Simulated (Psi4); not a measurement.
# C2H2FS− (SMILES C=C(F)[S-]) at HF/3-21G

What is the energy change on altering one bond length of C2H2FS− at HF/3-21G? 

The results are computed with Psi4 1.11.

2 further runs of the same task are left out: 2 set aside as unsound or not needed.

### 1 Starting point

The species is C2H2FS− (6 atoms), meant as a singlet with charge -1. SMILES: `C=C(F)[S-]`. The coordinates come from a GFN2-xTB relaxation.

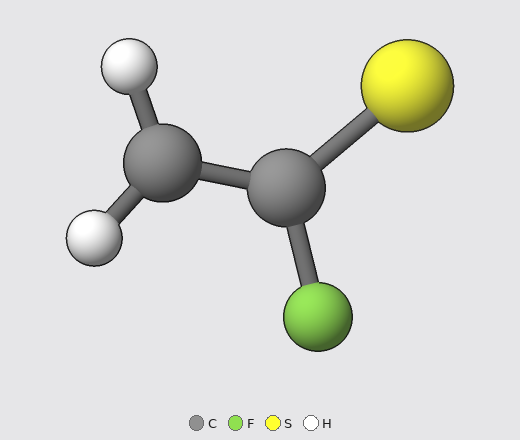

Viewed from a chosen angle; carbon grey, fluorine green, sulfur yellow, hydrogen white.

### 2 Energy and gradient at HF/3-21G

calc.py reads:

```python
import psi4

psi4.set_memory(1600000000)
psi4.set_num_threads(1)
psi4.core.set_output_file('run.log', False)

mol = psi4.geometry("""
-1 1
C     -0.134120     0.748510     0.017720
C      0.106370    -0.569060    -0.000420
F      0.607450    -1.090970     1.196540
S     -0.110620    -1.670340    -1.255710
H     -0.520330     1.238760    -0.856410
H      0.051250     1.343090     0.898280
units angstrom
symmetry c1
""")

options = {'basis': '3-21G', 'puream': True, 'e_convergence': 1e-09, 'd_convergence': 1e-08, 'scf_type': 'pk'}
psi4.set_options(options)

e, wfn = psi4.gradient("hf", molecule=mol, return_wfn=True)
psi4.oeprop(wfn, "QUADRUPOLE", "LOWDIN_CHARGES", "MAYER_INDICES")
print('gradient / Eh bohr^-1')
print(e.np.round(6))
print(f'energy = {wfn.energy():.10f} Eh')
```

Launch:

```bash
python calc.py
```

run.log:

```text
[...]
  Running in c1 symmetry.
[...]
  Nuclear repulsion =  142.551973020014003
[...]
  Multiplicity = 1
[...]
  Nalpha       = 20
  Nbeta        = 20
[...]
    Number of basis functions: 44
[...]
   @RHF iter   1:  -570.84479429641760   -7.23391e-01   8.96707e-03 DIIS/ADIIS
[...]
   @RHF iter  12:  -570.93450368022718   -2.04636e-12   6.73698e-09 DIIS
[...]
    Orbital Energies [Eh]
    ---------------------
    Doubly Occupied:
       1A    -91.022689     2A    -25.951884     3A    -11.092962
       4A    -10.959365     5A     -8.621734     6A     -6.298787
       7A     -6.293937     8A     -6.293773     9A     -1.383338
      10A     -0.864614    11A     -0.719169    12A     -0.556570
      13A     -0.470552    14A     -0.457126    15A     -0.439947
      16A     -0.366568    17A     -0.272186    18A     -0.223113
      19A     -0.115007    20A     -0.082178
[...]
  @RHF Final Energy:  -570.93450368022718
   => Energetics <=
    Nuclear Repulsion Energy =            142.5519730200140032
    One-Electron Energy =               -1082.0019548404261513
    Two-Electron Energy =                 368.5154781401850528
    Total Energy =                       -570.9345036802271807
[...]
  -Total Gradient:
     Atom            X                  Y                   Z
    ------   -----------------  -----------------  -----------------
       1       -0.003313045070     0.008257312498    -0.005229956646
       2       -0.002859621816    -0.050068359864    -0.036296401860
       3        0.001470279551    -0.003846852561     0.002215064967
       4        0.006128059127     0.039372164813     0.040057015541
       5       -0.001638352050     0.002857316783    -0.003296150611
       6        0.000212680260     0.003428418333     0.002550428622
[...]
 Multipole Moments:
 ------------------------------------------------------------------------------------
     Multipole            Electronic (a.u.)      Nuclear  (a.u.)        Total (a.u.)
 ------------------------------------------------------------------------------------
 L = 1.  Multiply by 2.5417464519 to convert [e a0] to [Debye]
 Dipole X            :          1.2223565           -1.1052769            0.1170797
 Dipole Y            :         -3.4619505            4.2687690            0.8068185
 Dipole Z            :          1.7044192           -0.9090479            0.7953713
 Magnitude           :                                                    1.1389817
 L = 2.  Multiply by 1.3450342976 to convert [e a0^2] to [Debye ang]
 Quadrupole XX       :        -39.7259266           13.3356791          -26.3902475
 Quadrupole XY       :          6.9458373           -7.1478098           -0.2019725
[...]
```

The script printed:

```text
gradient / Eh bohr^-1
[[-0.003313  0.008257 -0.00523 ]
 [-0.00286  -0.050068 -0.036296]
 [ 0.00147  -0.003847  0.002215]
 [ 0.006128  0.039372  0.040057]
 [-0.001638  0.002857 -0.003296]
 [ 0.000213  0.003428  0.00255 ]]
energy = -570.9345036802 Eh
```

It took 2.5 s on 1 thread of Intel Xeon Platinum 8259CL at 2.50GHz (Skylake/Cascade Lake), shared host; peak memory 0.18 GiB.

### 3 The distorted shape: a single-point energy at HF/3-21G

calc.inp reads:

```
memory 1.6 GB

molecule {
  -1 1
  C
  C 1 1.339461
  F 2 1.398637 1 114.82141
  S 2 1.68394 1 129.06943 3 179.99768
  H 1 1.2352 2 120.16709 3 179.99164
  H 1 1.078551 5 118.33512 2 179.99806
  units angstrom
  symmetry c1
  no_reorient
  no_com
}

set globals {
  basis 3-21G
  reference rhf
  puream true
  e_convergence 1e-09
  d_convergence 1e-08
  scf_type pk
}

e_tot, wfn = energy("scf", return_wfn=True)
oeprop(wfn, "MULLIKEN_CHARGES", "MAYER_INDICES", "WIBERG_LOWDIN_INDICES")
print_variables()
```

Launch:

```bash
psi4 -n 1 calc.inp calc.out
```

calc.out:

```text
[...]
  Running in c1 symmetry.
[...]
  Nuclear repulsion =  141.927483291983009
[...]
  Multiplicity = 1
[...]
  Nalpha       = 20
  Nbeta        = 20
[...]
    Number of basis functions: 44
[...]
   @RHF iter   1:  -570.83162148180361   -7.98140e-01   8.71406e-03 ADIIS/DIIS
[...]
   @RHF iter  12:  -570.91951545800623   -1.59162e-12   5.56014e-09 DIIS
[...]
    Orbital Energies [Eh]
    ---------------------
    Doubly Occupied:
       1A    -91.022852     2A    -25.954911     3A    -11.095373
       4A    -10.978654     5A     -8.621960     6A     -6.299014
       7A     -6.294153     8A     -6.293975     9A     -1.385995
      10A     -0.862778    11A     -0.716681    12A     -0.547854
      13A     -0.468307    14A     -0.459755    15A     -0.440324
      16A     -0.341086    17A     -0.273045    18A     -0.224996
      19A     -0.114854    20A     -0.082979
[...]
  @RHF Final Energy:  -570.91951545800623
   => Energetics <=
    Nuclear Repulsion Energy =            141.9274832919830089
    One-Electron Energy =               -1080.7349007523516775
    Two-Electron Energy =                 367.8879020023623525
    Total Energy =                       -570.9195154580063445
[...]
 Multipole Moments:
 ------------------------------------------------------------------------------------
     Multipole            Electronic (a.u.)      Nuclear  (a.u.)        Total (a.u.)
 ------------------------------------------------------------------------------------
 L = 1.  Multiply by 2.5417464519 to convert [e a0] to [Debye]
 Dipole X            :          0.0000418           -0.0000694           -0.0000276
 Dipole Y            :         -2.0140976            1.1491329           -0.8649647
 Dipole Z            :          3.7078535           -4.4600350           -0.7521815
 Magnitude           :                                                    1.1462726
[...]
  Mulliken Charges: (a.u.)
   Center  Symbol    Alpha    Beta     Spin     Total
       1     C     3.26890  3.26890  0.00000 -0.53780
       2     C     2.98324  2.98324  0.00000  0.03353
       3     F     4.71761  4.71761  0.00000 -0.43522
       4     S     8.17175  8.17175  0.00000 -0.34350
       5     H     0.43609  0.43609  0.00000  0.12783
       6     H     0.42242  0.42242  0.00000  0.15516
   Total alpha = 20.00000, Total beta = 20.00000, Total charge = -1.00000
  Mayer Bond Indices:
[...]
```

Wall time 2.3 s (1 thread of Intel Xeon Platinum 8259CL at 2.50GHz (Skylake/Cascade Lake), shared host); peak memory 0.18 GiB.

### 4 Outcome

Level: HF/3-21G.

| quantity | value |
| --- | --- |
| first shape: total energy | -570.93450 Eh |
| first shape: HOMO energy | -2.24 eV |
| first shape: LUMO energy | 10.50 eV |
| first shape: HOMO–LUMO gap (to an unbound level, set by the basis) | 12.74 eV |
| first shape: largest force on an atom | 3.183 eV/Å |
| distorted shape: total energy | -570.91952 Eh |
| distorted shape: HOMO energy | -2.26 eV |
| distorted shape: LUMO energy | 10.47 eV |
| distorted shape: HOMO–LUMO gap (to an unbound level, set by the basis) | 12.73 eV |
| energy change with the C1–H5 bond stretched from 1.074 to 1.235 Å | 0.408 eV |

**Reading.** With the C1–H5 bond stretched from 1.074 to 1.235 Å the energy rises by 0.41 eV (39.4 kJ/mol). The first shape isn't relaxed at this level, so the change isn't measured from a minimum. The largest force (first shape) is 3.18 eV/Å: the shape isn't a stationary point for this species at this level. Mulliken charges (distorted shape) run from -0.54 on C1 to +0.16 on H6; they depend strongly on the basis.
